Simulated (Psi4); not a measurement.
# SiH2Cl2: excited-state calculation

- system: SiH2Cl2
- method: TDDFT (CAM-B3LYP)/aug-cc-pVDZ, RKS (Psi4 1.11)

The geometry comes from this level: PBE0-D4/def2-TZVP.

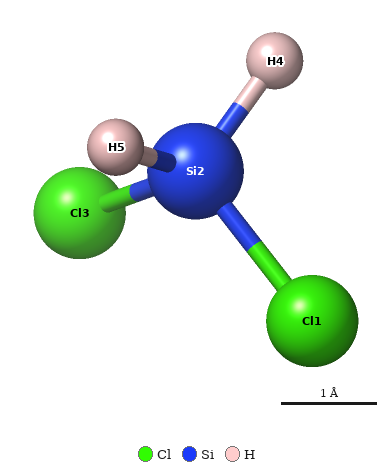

The input geometry (ball-and-stick view, seen at a tilt; atoms are numbered from 1 in the order of the input). Bond lengths as drawn: Cl–Si 2.04 Å and H–Si 1.48 Å.

Input file (calc.dat):
```python
memory 1600 MB

molecule {
  0 1
  Cl    -1.95794524    -0.74341826     3.04113625
  Si     0.25851453    -0.13549336    -0.05461309
  Cl    -1.51026912     2.26162423    -2.50199739
  H      0.66518360    -2.57418493    -1.34397322
  H      2.63900253     1.05182156     0.78121278
  units au
  symmetry c1
}

set {
  basis aug-cc-pVDZ
  reference rks
  puream true
  scf_type pk
  dft_radial_points 99
  dft_spherical_points 590
  save_jk true
}

from psi4.driver.procrouting.response.scf_response import tdscf_excitations
e, wfn = energy("cam-b3lyp", return_wfn=True)
states = tdscf_excitations(wfn, states=4, tda=False)
print_variables()
```

Run on 1 thread of Intel Xeon @ 2.50GHz (Skylake/Cascade Lake), 16 GiB of memory available, shared host.

Command:
```bash
psi4 -n 1 calc.dat calc.out
```

What the program printed:
```
Psi4 1.11 release

   => Loading Basis Set <=

    Name: AUG-CC-PVDZ
    Role: ORBITAL
    Keyword: BASIS

         ---------------------------------------------------------
                                   SCF
                              RKS Reference
                        1 Threads,   1525 MiB Core
         ---------------------------------------------------------

  ==> Geometry <==

    Molecular point group: c1
    Full point group: C1

    Geometry (in Bohr), charge = 0, multiplicity = 1:

       Center              X                  Y                   Z               Mass
    ------------   -----------------  -----------------  -----------------  -----------------
         CL          -0.850002869154    -1.221401072381     2.873439365973    34.968852682000
         SI           1.366456900846    -0.613476172381    -0.222309974027    27.976926534650
         CL          -0.402326749154     1.783641417619    -2.669694274027    34.968852682000
         H            1.773125970846    -3.052167742381    -1.511670104027     1.007825032230
         H            3.746944900846     0.573838747619     0.613515895973     1.007825032230

  Running in c1 symmetry.

  Rotational constants: A =      0.47199  B =      0.08485  C =      0.07384 [cm^-1]
  Rotational constants: A =  14149.76772  B =   2543.71561  C =   2213.57312 [MHz]
  Nuclear repulsion =  191.963421061022530

  Charge       = 0
  Multiplicity = 1
  Electrons    = 50
  Nalpha       = 25
  Nbeta        = 25

  ==> Algorithm <==

  SCF Algorithm Type is PK.
  DIIS enabled.
  MOM disabled.
  Fractional occupation disabled.
  Guess Type is SAD.
  Energy threshold   = 1.00e-06
  Density threshold  = 1.00e-06
  Integral threshold = 1.00e-12

  ==> Primary Basis <==

  Basis Set: AUG-CC-PVDZ
    Blend: AUG-CC-PVDZ
    Number of shells: 43
    Number of basis functions: 99
    Number of Cartesian functions: 105
    Spherical Harmonics?: true
    Max angular momentum: 2

  ==> DFT Potential <==

   => LibXC <=

    Version 7.1.2

   => Composite Functional: CAM-B3LYP <=

    CAM-B3LYP Hyb-GGA Exchange-Correlation Functional

    Deriv               =              1
    GGA                 =           TRUE
    Meta                =          FALSE

    Exchange Hybrid     =           TRUE
    MP2 Hybrid          =          FALSE

   => Exchange Functionals <=

    0.3500         Becke 88 [omega = 0.3300]
    0.4600   Short-range recipe for B88 functional - erf [omega = 0.3300]

   => Exact (HF) Exchange <=

    0.4600            HF,LR [omega = 0.3300]
    0.1900               HF

   => Correlation Functionals <=

    0.1900   Vosko, Wilk & Nusair (VWN5)
    0.8100   Lee, Yang & Parr

   => LibXC Density Thresholds  <==

    XC_HYB_GGA_XC_CAM_B3LYP:  1.00E-14

   => Molecular Quadrature <=

    Radial Scheme          =       TREUTLER
    Pruning Scheme         =           NONE
    Nuclear Scheme         =       TREUTLER

    Blocking Scheme        =         OCTREE
    BS radius alpha        =              1
    Pruning alpha          =              1
    Radial Points          =             99
    Spherical Points       =            590
    Total Points           =         282726
    Total Blocks           =           2146
    Max Points             =            256
    Max Functions          =             99
    Weights Tolerance      =       1.00E-15

  ==> Integral Setup <==

  Using in-core PK algorithm.
   Calculation information:
      Number of atoms:                   5
      Number of AO shells:              43
      Number of primitives:            173
      Number of atomic orbitals:       105
      Number of basis functions:        99

      Integral cutoff                 1.00e-12
      Number of threads:                 1

  Performing in-core PK
  Using 36761175 doubles for integral storage.
  We computed 445321 shell quartets total.
  Whereas there are 447931 unique shell quartets.

  Computing range-separated integrals for PK
  We computed 445321 wK shell quartets total.
  Whereas there are 447931 wK unique shell quartets.

  ==> DiskJK: Disk-Based J/K Matrices <==

    J tasked:                  Yes
    K tasked:                  Yes
    wK tasked:                 Yes
    Omega:               3.300E-01
    Memory [MiB]:              732
    Schwarz Cutoff:          1E-12

  Cached 50.0% of DFT collocation blocks in 0.379 [GiB].

  Minimum eigenvalue in the overlap matrix is 5.7566237474E-04.
  Reciprocal condition number of the overlap matrix is 7.7834839048E-05.
    Using symmetric orthogonalization.

  ==> Pre-Iterations <==

  SCF Guess: Superposition of Atomic Densities via on-the-fly atomic UHF (no occupation information).

   -------------------------
    Irrep   Nso     Nmo
   -------------------------
     A         99      99
   -------------------------
    Total      99      99
   -------------------------

  ==> Iterations <==

                        Total Energy        Delta E     RMS |[F,P]|

   @RKS iter SAD: -1211.04564656333241   -1.21105e+03   0.00000e+00
   @RKS iter   1: -1211.20004353286731   -1.54397e-01   2.12404e-03 ADIIS/DIIS
   @RKS iter   2: -1211.21768130628766   -1.76378e-02   1.21432e-03 ADIIS/DIIS
   @RKS iter   3: -1211.22487848798050   -7.19718e-03   1.56260e-04 ADIIS/DIIS
   @RKS iter   4: -1211.22502782230254   -1.49334e-04   5.79074e-05 DIIS
   @RKS iter   5: -1211.22505062034497   -2.27980e-05   1.22161e-05 DIIS
   @RKS iter   6: -1211.22505172237766   -1.10203e-06   1.85217e-06 DIIS
   @RKS iter   7: -1211.22505174715229   -2.47746e-08   5.33323e-07 DIIS
  Energy and wave function converged.

  ==> Post-Iterations <==

   Electrons on quadrature grid:
      Ntotal   =   50.0000003662 ; deviation = 3.662e-07

    Orbital Energies [Eh]
    ---------------------

    Doubly Occupied:

       1A   -101.626418     2A   -101.626413     3A    -66.306751
       4A     -9.546797     5A     -9.546787     6A     -7.307821
       7A     -7.307814     8A     -7.301737     9A     -7.301729
      10A     -7.301445    11A     -7.301438    12A     -5.446260
      13A     -3.807588    14A     -3.805535    15A     -3.802736
      16A     -0.943793    17A     -0.916846    18A     -0.634562
      19A     -0.486241    20A     -0.485213    21A     -0.484214
      22A     -0.412538    23A     -0.409797    24A     -0.397311
      25A     -0.385099

    Virtual:

      26A      0.014565    27A      0.016718    28A      0.017914
      29A      0.039645    30A      0.064357    31A      0.065309
      32A      0.067015    33A      0.077078    34A      0.095605
      35A      0.104212    36A      0.112306    37A      0.114564
      38A      0.124189    39A      0.154787    40A      0.155918
      41A      0.169576    42A      0.171591    43A      0.199544
      44A      0.212308    45A      0.240195    46A      0.251594
      47A      0.262996    48A      0.277566    49A      0.295451
      50A      0.322135    51A      0.363920    52A      0.365142
      53A      0.391896    54A      0.395633    55A      0.433486
      56A      0.435758    57A      0.462289    58A      0.477207
      59A      0.480381    60A      0.487517    61A      0.488827
      62A      0.523305    63A      0.525764    64A      0.554058
      65A      0.598724    66A      0.620084    67A      0.649901
      68A      0.668235    69A      0.693015    70A      0.715491
      71A      0.807468    72A      0.814095    73A      0.824063
      74A      0.856720    75A      0.897715    76A      0.939929
      77A      0.947011    78A      0.973749    79A      1.006035
      80A      1.103004    81A      1.150927    82A      1.237323
      83A      1.242425    84A      1.252733    85A      1.272103
      86A      1.280558    87A      1.302269    88A      1.322101
      89A      1.331378    90A      1.335743    91A      1.369895
      92A      1.556748    93A      1.572829    94A      1.653590
      95A      1.753668    96A      1.788770    97A      1.864764
      98A      1.991713    99A      2.108411

    Final Occupation by Irrep:
              A
    DOCC [    25 ]
    NA   [    25 ]
    NB   [    25 ]

  @RKS Final Energy: -1211.22505174715229

   => Energetics <=

    Nuclear Repulsion Energy =            191.9634210610225296
    One-Electron Energy =               -2055.2646307251643520
    Two-Electron Energy =                 711.8204879648455972
    DFT Exchange-Correlation Energy =     -59.7443300478558399
    Empirical Dispersion Energy =           0.0000000000000000
    VV10 Nonlocal Energy =                  0.0000000000000000
    Total Energy =                      -1211.2250517471520652

Computation Completed

Properties will be evaluated at   0.000000,   0.000000,   0.000000 [a0]

Properties computed using the SCF density matrix

 Multipole Moments:

 ------------------------------------------------------------------------------------
     Multipole            Electronic (a.u.)      Nuclear  (a.u.)        Total (a.u.)
 ------------------------------------------------------------------------------------

 L = 1.  Multiply by 2.5417464519 to convert [e a0] to [Debye]
 Dipole X            :         -2.8800265            3.3608640            0.4808375
 Dipole Y            :          1.2931058           -1.5089095           -0.2158037
 Dipole Z            :          0.4685158           -0.5468273           -0.0783115
 Magnitude           :                                                    0.5328308

 ------------------------------------------------------------------------------------

	total time  =         42 seconds =       0.70 minutes

******************************************************************************************
**********                               WARNING                                **********
**********       The names of excited state variables changed between 1.5       **********
**********     and 1.6. For a quick solution, remove the symmetry specifier     **********
**********   from the variable name. For full details, see 'Notes on Psivars'   **********
**********                        in the documentation.                         **********
******************************************************************************************

         ---------------------------------------------------------
                         TDSCF excitation energies
         ---------------------------------------------------------

  ==> Options <==

     Residual threshold  : 1.0000e-04
     Initial guess       : denominators
     Reference           : RHF
     Solver type         : RPA (Hamiltonian)

  ==> Requested Excitations <==

      4 singlet states with A symmetry

  ==> Seeking the lowest 4 singlet states with A symmetry

                        Generalized Hamiltonian Solver

  ==> Options <==

    Max number of iterations        = 60
    Eigenvector tolerance           = 1.0000e-04
    Max number of expansion vectors = 800

  => Iterations <=
                              Max[D[value]]     Max[|R|]   # vectors
  HamiltonianSolver iter   1:   3.10004e-01  1.12384e-01     16
  HamiltonianSolver iter   2:   1.50558e-02  5.19800e-02     24
  HamiltonianSolver iter   3:   2.27741e-03  2.85915e-02     32
  HamiltonianSolver iter   4:   3.39063e-04  8.17007e-03     40
  HamiltonianSolver iter   5:   1.79372e-05  3.06799e-03     48
  HamiltonianSolver iter   6:   1.44186e-06  7.94019e-04     56
  HamiltonianSolver iter   7:   1.39461e-07  2.49765e-04     64
  HamiltonianSolver iter   8:   1.30644e-08  9.25422e-05     70      Converged

******************************************************************************************
**********                               WARNING                                **********
**********  Length-gauge rotatory strengths are **NOT** gauge-origin invariant  **********
******************************************************************************************

                                    Excitation Energy         Total Energy        Oscillator Strength             Rotatory Strength
     #   Sym: GS->ES (Trans)        au              eV              au          au (length)    au (velocity)    au (length)    au (velocity)
    ---- -------------------- --------------- --------------- --------------- --------------- --------------- --------------- ---------------
     1        A->A (1 A)       0.27659         7.52628        -1210.94847      0.0192          0.0173         -0.0000         -0.0000
     2        A->A (1 A)       0.28264         7.69110        -1210.94241      0.0000          0.0000         -0.0000          0.0000
     3        A->A (1 A)       0.29409         8.00247        -1210.93097      0.0328          0.0335          0.0000          0.0000
     4        A->A (1 A)       0.29943         8.14783        -1210.92562      0.0087          0.0095         -0.0000         -0.0000

Contributing excitations and de-excitations
Only contributions with abs(coeff) > 1.00e-01 will be printed:

Excited State    1 (1 A):   0.27659 au   164.74 nm f = 0.0192
  Sums of squares: Xssq =  1.000504e+00; Yssq =  5.042138e-04; Xssq - Yssq =  1.000000e+00
     25a  ->  26a    -0.714661 (51.074%)
     25a  ->  27a    -0.547697 (29.997%)
     25a  ->  31a    -0.145562 ( 2.119%)
     25a  ->  32a     0.359056 (12.892%)
     25a  ->  38a    -0.105980 ( 1.123%)

Excited State    2 (1 A):   0.28264 au   161.20 nm f = 0.0000
  Sums of squares: Xssq =  1.000594e+00; Yssq =  5.940551e-04; Xssq - Yssq =  1.000000e+00
     23a  ->  26a     0.131625 ( 1.733%)
     23a  ->  27a     0.167828 ( 2.817%)
     25a  ->  28a     0.889232 (79.073%)
     25a  ->  33a     0.356124 (12.682%)

Excited State    3 (1 A):   0.29409 au   154.93 nm f = 0.0328
  Sums of squares: Xssq =  1.000925e+00; Yssq =  9.250618e-04; Xssq - Yssq =  1.000000e+00
     22a  ->  28a     0.374209 (14.003%)
     22a  ->  33a     0.143261 ( 2.052%)
     22a  ->  34a    -0.100295 ( 1.006%)
     24a  ->  26a     0.650475 (42.312%)
     24a  ->  27a     0.502003 (25.201%)
     24a  ->  32a    -0.352729 (12.442%)

Excited State    4 (1 A):   0.29943 au   152.17 nm f = 0.0087
  Sums of squares: Xssq =  1.000363e+00; Yssq =  3.629811e-04; Xssq - Yssq =  1.000000e+00
     23a  ->  28a     0.164460 ( 2.705%)
     25a  ->  26a    -0.572485 (32.774%)
     25a  ->  27a     0.751995 (56.550%)
     25a  ->  35a     0.206617 ( 4.269%)

******************************************************************************************
**********                               WARNING                                **********
**********       The names of excited state variables changed between 1.5       **********
**********     and 1.6. For a quick solution, remove the symmetry specifier     **********
**********   from the variable name. For full details, see 'Notes on Psivars'   **********
**********                        in the documentation.                         **********
******************************************************************************************

  Variable Map:
  ----------------------------------------------------------------------------
  "CURRENT ENERGY"              =>   -1211.225051747152
  "CURRENT REFERENCE ENERGY"    =>   -1211.225051747152
  "DD SOLVATION ENERGY"         =>       0.000000000000
  "DFT FUNCTIONAL TOTAL ENERGY" =>   -1211.225051747152
  "DFT TOTAL ENERGY"            =>   -1211.225051747152
  "DFT VV10 ENERGY"             =>       0.000000000000
  "DFT XC ENERGY"               =>     -59.744330047856
  "GRID ELECTRONS ALPHA"        =>      25.000000183081
  "GRID ELECTRONS BETA"         =>      25.000000183081
  "GRID ELECTRONS TOTAL"        =>      50.000000366162
  "NUCLEAR REPULSION ENERGY"    =>     191.963421061023
  "ONE-ELECTRON ENERGY"         =>   -2055.264630725164
  "PCM POLARIZATION ENERGY"     =>       0.000000000000
  "PE ENERGY"                   =>       0.000000000000
  "SCF ITERATION ENERGY"        =>   -1211.225051747152
  "SCF ITERATIONS"              =>       7.000000000000
  "SCF TOTAL ENERGY"            =>   -1211.225051747152
  "TWO-ELECTRON ENERGY"         =>     711.820487964846
  "XC GRID RADIAL POINTS"       =>      99.000000000000
  "XC GRID SPHERICAL POINTS"    =>     590.000000000000
  "XC GRID TOTAL POINTS"        =>  282726.000000000000

  Array Variable Map:
  ----------------------------------------------------------------------------
  "CURRENT DIPOLE"              =>       0.480837506416 ... -0.078311492488 1 by 3
  "SCF DIPOLE"                  =>       0.480837506416 ... -0.078311492488 1 by 3
  "SCF TOTAL ENERGIES"          =>   -1211.045646563332 ... -1211.225051747152 1 by 8

    Psi4 run time: 0:01:54.80
```

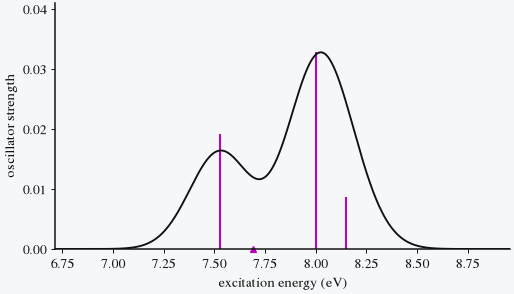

Computed excitations as sticks (degenerate states added up, dark ones marked on the axis), with a Gaussian envelope of 0.35 eV full width at half maximum, scaled to the tallest. Of the 4 states the lowest lies at 7.53 eV (f = 0.019); the strongest line is at 8.00 eV, or 155 nm (f = 0.033).

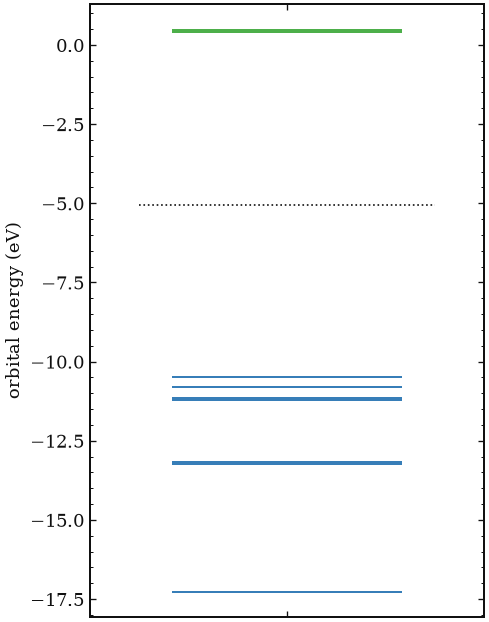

Orbital energies near the frontier; the dotted line parts filled from empty levels, and levels within 0.02 eV of each other stand side by side. Highest filled −10.48 eV, lowest empty 0.40 eV, 10.88 eV apart.

Key numbers:

```json
{"quantity": "outcome", "value": "converged"}
{"quantity": "total energy", "value": "−1211.225052 hartree"}
{"quantity": "basis functions", "value": "99"}
{"quantity": "HOMO", "value": "−10.48 eV"}
{"quantity": "LUMO", "value": "0.40 eV"}
{"quantity": "dipole moment", "value": "1.35 D"}
{"quantity": "lowest excitation", "value": "7.53 eV"}
{"quantity": "wall time", "value": "1.9 min"}
{"quantity": "peak memory", "value": "0.97 GiB"}
```
